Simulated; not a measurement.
# Simulated scanning tunnelling microscopy of Ta(331)

Constant-current images of Ta(331), simulated with PBE-D3(BJ), 14 × 6 k-points in the plane, at a sample bias of −1.2 V and +1.2 V. Heights count from the topmost atom.

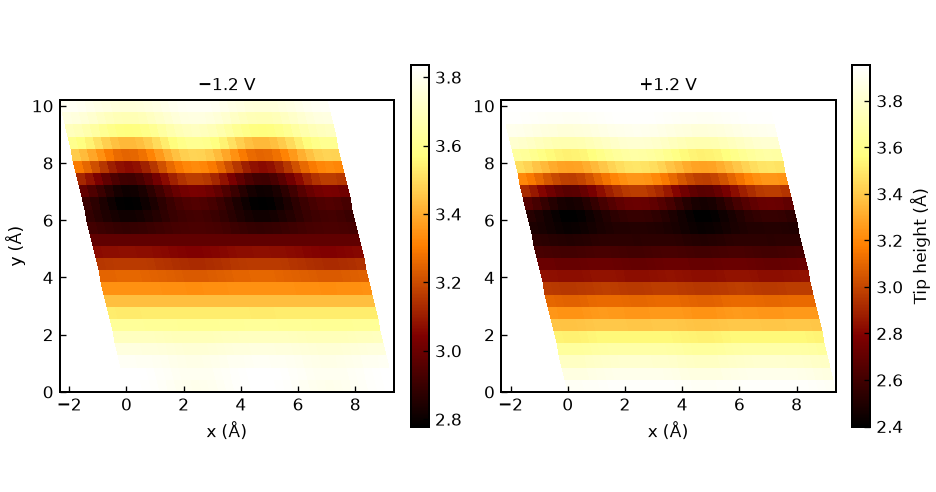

At −1.2 V, where electrons tunnel out of filled states of the sample, the tip stands highest between the atoms, and its height varies by 1.06 Å. At +1.2 V, where electrons tunnel into empty states of the sample, the tip stands highest between the atoms, and its height varies by 1.55 Å. Both polarities show the maximum at the same kind of site. The images rest on the density of states at the tip's centre (Tersoff–Hamann), without a real tip's shape or forces.

Measured cost: 11 min on 4 threads of Arm Neoverse V1, shared host (SCF and DOS, PBE-D3(BJ), Ta, 24 atoms, k-mesh 14×6×1, cutoff 420 eV).
